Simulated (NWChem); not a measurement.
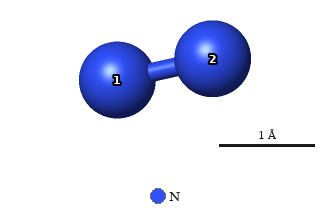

**Figure 1.** The input geometry (ball-and-stick view, seen at a tilt; atoms are numbered from 1 in the order of the input). Bond lengths as drawn: N–N 1.09 Å.

N$_{2}$: geometry relaxation (part 1 of 2)

N$_{2}$, SMILES N#N, computed with M06-2X/cc-pVTZ, RKS (NWChem 7.3.0).

The geometry comes from this level: PBE0-D4/def2-TZVP.

**The input**
```
START a
memory total 2200 mb

GEOMETRY
  N     0.465500   -0.150300    0.239800
  N    -0.465500    0.150300   -0.239800
END

BASIS spherical bse
  N library cc-pVTZ
END

DFT
  xc m06-2x
  grid lebedev 150 18
  convergence energy 1e-08
  iterations 100
  mulliken
  print low
END

DRIVER
  tight
  maxiter 40
END

TASK dft optimize
```

Command:
```bash
nwchem a.nw > a.out
```

**Output**
```
Northwest Computational Chemistry Package (NWChem) 7.3.0
             --------------------------------------------------------

           Job information
           ---------------

    nwchem branch   = 7.3.0
    use scalapack   = T
    input           = a.nw
    prefix          = a.
    data base       = ./a.db
    status          = startup
    nproc           =        1

           Memory information
           ------------------

    heap     =     72089600 doubles =      550.0 Mbytes
    stack    =     72089597 doubles =      550.0 Mbytes
    global   =    144179200 doubles =     1100.0 Mbytes (distinct from heap & stack)
    total    =    288358397 doubles =     2200.0 Mbytes
    verify   = yes
    hardfail = no

           Directory information
           ---------------------

  0 permanent = .
  0 scratch   = .

                                NWChem Input Module
                                -------------------

 Scaling coordinates for geometry "geometry" by  1.889725989
 (inverse scale =  0.529177249)

 ORDER OF PRIMARY AXIS IS BEING SET TO 4
 D4H symmetry detected

          ------
          auto-z
          ------
  no constraints, skipping    0.0000000000000000
  no constraints, skipping    0.0000000000000000

                             Geometry "geometry" -> ""
                             -------------------------

 Output coordinates in angstroms (scale by  1.889725989 to convert to a.u.)

  No.       Tag          Charge          X              Y              Z
 ---- ---------------- ---------- -------------- -------------- --------------
    1 N                    7.0000     0.00000000     0.00000000     0.54477920
    2 N                    7.0000     0.00000000     0.00000000    -0.54477920

      Atomic Mass
      -----------

      N                 14.003070

 Effective nuclear repulsion energy (a.u.)      23.7983434932

            Nuclear Dipole moment (a.u.)
            ----------------------------
        X                 Y               Z
 ---------------- ---------------- ----------------
     0.0000000000     0.0000000000     0.0000000000

      Symmetry information
      --------------------

 Group name             D4h
 Group number             28
 Group order              16
 No. of unique centers     1

      Symmetry unique atoms

     1

                                Z-matrix (autoz)
                                --------

 Units are Angstrom for bonds and degrees for angles

      Type          Name      I     J     K     L     M      Value
      ----------- --------  ----- ----- ----- ----- ----- ----------
    1 Stretch                  1     2                       1.08956

            XYZ format geometry
            -------------------
     2
 geometry
 N                     0.00000000     0.00000000     0.54477920
 N                     0.00000000     0.00000000    -0.54477920

 ==============================================================================
                                internuclear distances
 ------------------------------------------------------------------------------
       center one      |      center two      | atomic units |  angstroms
 ------------------------------------------------------------------------------
    2 N                |   1 N                |     2.05897  |     1.08956
 ------------------------------------------------------------------------------
                         number of included internuclear distances:          1
 ==============================================================================

                      Basis "ao basis" -> "" (spherical)
                      -----
  [basis functions not shown]

 Summary of "ao basis" -> "" (spherical)
 ------------------------------------------------------------------------------
       Tag                 Description            Shells   Functions and Types
 ---------------- ------------------------------  ------  ---------------------
 N                          cc-pVTZ                 10       30   4s3p2d1f

                           NWChem Geometry Optimization
                           ----------------------------

  no constraints, skipping    0.0000000000000000
 maximum gradient threshold         (gmax) =   0.000015
 rms gradient threshold             (grms) =   0.000010
 maximum cartesian step threshold   (xmax) =   0.000060
 rms cartesian step threshold       (xrms) =   0.000040
 fixed trust radius                (trust) =   0.300000
 maximum step size to saddle      (sadstp) =   0.100000
 energy precision                  (eprec) =   5.0D-06
 maximum number of steps          (nptopt) =   40
 initial hessian option           (inhess) =    0
 line search option               (linopt) =    1
 hessian update option            (modupd) =    1
 saddle point option              (modsad) =    0
 initial eigen-mode to follow     (moddir) =    0
 initial variable to follow       (vardir) =    0
 follow first negative mode     (firstneg) =    T
 apply conjugacy                    (opcg) =    F
 source of zmatrix                         =   autoz

          -------------------
          Energy Minimization
          -------------------

 Names of Z-matrix variables
    1

 Variables with the same non-blank name are constrained to be equal

 Using diagonal initial Hessian
 Scaling for Hessian diagonals: bonds = 1.00  angles = 0.25  torsions = 0.10

          --------
          Step   0
          --------

                         Geometry "geometry" -> "geometry"
                         ---------------------------------

 Output coordinates in angstroms (scale by  1.889725989 to convert to a.u.)

  No.       Tag          Charge          X              Y              Z
 ---- ---------------- ---------- -------------- -------------- --------------
    1 N                    7.0000     0.00000000     0.00000000     0.54477920
    2 N                    7.0000     0.00000000     0.00000000    -0.54477920

      Atomic Mass
      -----------

      N                 14.003070

 Effective nuclear repulsion energy (a.u.)      23.7983434932

            Nuclear Dipole moment (a.u.)
            ----------------------------
        X                 Y               Z
 ---------------- ---------------- ----------------
     0.0000000000     0.0000000000     0.0000000000

      Symmetry information
      --------------------

 Group name             D4h
 Group number             28
 Group order              16
 No. of unique centers     1

      Symmetry unique atoms

     1

                                 NWChem DFT Module
                                 -----------------

  Caching 1-el integrals

 !! scf_movecs_sym_adapt:   12 vectors were symmetry contaminated

  Symmetry fudging

 !! scf_movecs_sym_adapt:   12 vectors were symmetry contaminated

   Time after variat. SCF:      0.4

     ---------------------------------------------
      Total Density - Mulliken Population Analysis
     ---------------------------------------------

    Atom       Charge   Shell Charges
 -----------   ------   -------------------------------------------------------
    1 N    7     7.00   1.95  0.24  1.00  0.59  0.88  1.55  0.72  0.02  0.05  0.01
    2 N    7     7.00   1.95  0.24  1.00  0.59  0.88  1.55  0.72  0.02  0.05  0.01
   Time prior to 1st pass:      0.4

           Memory utilization after 1st SCF pass:
           Heap Space remaining (MW):       37.55            37549464
          Stack Space remaining (MW):       72.09            72089188

   convergence    iter        energy       DeltaE   RMS-Dens  Diis-err    time
 ---------------- ----- ----------------- --------- --------- ---------  ------
 d= 0,ls=0.0,diis     1   -109.5191224565 -1.33D+02  3.05D-03  1.71D-01     1.0
 d= 0,ls=0.0,diis     2   -109.5306904886 -1.16D-02  1.15D-03  2.69D-02     1.5
 d= 0,ls=0.0,diis     3   -109.5328444534 -2.15D-03  1.97D-04  7.40D-04     2.0
 d= 0,ls=0.0,diis     4   -109.5329215813 -7.71D-05  2.80D-05  2.90D-06     2.5
 d= 0,ls=0.0,diis     5   -109.5329220040 -4.23D-07  1.08D-06  2.10D-08     3.0
 d= 0,ls=0.0,diis     6   -109.5329220058 -1.84D-09  1.53D-07  2.34D-10     3.5

         Total DFT energy =     -109.532922005833
      One electron energy =     -194.838646451709
           Coulomb energy =       75.180192086342
    Exchange-Corr. energy =      -13.672811133689
 Nuclear repulsion energy =       23.798343493223

 Numeric. integr. density =       13.999999990227

     Total iterative time =      3.0s

                  Occupations of the irreducible representations
                  ----------------------------------------------

                     irrep           alpha         beta
                     --------     --------     --------
                     a1g               3.0          3.0
                     a1u               0.0          0.0
                     a2g               0.0          0.0
                     a2u               2.0          2.0
                     b1g               0.0          0.0
                     b1u               0.0          0.0
                     b2g               0.0          0.0
                     b2u               0.0          0.0
                     eg                0.0          0.0
                     eu                2.0          2.0

     ---------------------------------------------
      Total Density - Mulliken Population Analysis
     ---------------------------------------------

    Atom       Charge   Shell Charges
 -----------   ------   -------------------------------------------------------
    1 N    7     7.00   1.95  0.24  0.97  0.62  0.96  1.54  0.64  0.02  0.05  0.01
    2 N    7     7.00   1.95  0.24  0.97  0.62  0.96  1.54  0.64  0.02  0.05  0.01

     -------------------------------------------
      Total Density - Lowdin Population Analysis
     -------------------------------------------

    Atom       Charge   Shell Charges
 -----------   ------   -------------------------------------------------------
    1 N    7     7.00   1.59  0.46  0.81  0.56  0.91  1.56  0.91  0.02  0.16  0.03
    2 N    7     7.00   1.59  0.46  0.81  0.56  0.91  1.56  0.91  0.02  0.16  0.03

                         DFT ENERGY GRADIENTS

    atom               coordinates                        gradient
                 x          y          z           x          y          z
   1 N       0.000000   0.000000   1.029483    0.000000   0.000000   0.008870
   2 N       0.000000   0.000000  -1.029483    0.000000   0.000000  -0.008870

  no constraints, skipping    0.0000000000000000

@ ---- ---------------- -------- -------- -------- -------- -------- --------
@    0    -109.53292201  0.0D+00  0.00887  0.00887  0.00000  0.00000      4.8

                                Z-matrix (autoz)
                                --------

 Units are Angstrom for bonds and degrees for angles

      Type          Name      I     J     K     L     M      Value     Gradient
      ----------- --------  ----- ----- ----- ----- ----- ---------- ----------
    1 Stretch                  1     2                       1.08956    0.00887

  no constraints, skipping    0.0000000000000000
  no constraints, skipping    0.0000000000000000
  no constraints, skipping    0.0000000000000000

                                 NWChem DFT Module
                                 -----------------

  Caching 1-el integrals
   Time after variat. SCF:      4.8

     ---------------------------------------------
      Total Density - Mulliken Population Analysis
     ---------------------------------------------

    Atom       Charge   Shell Charges
 -----------   ------   -------------------------------------------------------
    1 N    7     7.00   1.95  0.24  0.97  0.62  0.96  1.54  0.64  0.02  0.05  0.01
    2 N    7     7.00   1.95  0.24  0.97  0.62  0.96  1.54  0.64  0.02  0.05  0.01
   Time prior to 1st pass:      4.8

           Memory utilization after 1st SCF pass:
           Heap Space remaining (MW):       37.55            37549464
          Stack Space remaining (MW):       72.09            72089188

   convergence    iter        energy       DeltaE   RMS-Dens  Diis-err    time
 ---------------- ----- ----------------- --------- --------- ---------  ------
 d= 0,ls=0.0,diis     1   -109.5328444675 -1.33D+02  1.65D-04  5.23D-04     5.2
 d= 0,ls=0.0,diis     2   -109.5328829260 -3.85D-05  6.27D-05  6.65D-05     5.5
 d= 0,ls=0.0,diis     3   -109.5328882333 -5.31D-06  1.13D-05  2.57D-06     5.8
 d= 0,ls=0.0,diis     4   -109.5328885063 -2.73D-07  2.30D-06  2.28D-08     6.1
 d= 0,ls=0.0,diis     5   -109.5328885091 -2.80D-09  3.26D-07  2.16D-10     6.4

         Total DFT energy =     -109.532888509147
      One electron energy =     -195.141521799783
           Coulomb energy =       75.336445924821
    Exchange-Corr. energy =      -13.682880728584
 Nuclear repulsion energy =       23.955068094398

 Numeric. integr. density =       13.999999989789

     Total iterative time =      1.6s

                  Occupations of the irreducible representations
                  ----------------------------------------------
```

The NWChem run behind this (2 atoms in its input) took 12 s on one thread of AMD EPYC 7R43 (Zen 3). The host was shared, so the time is rough.
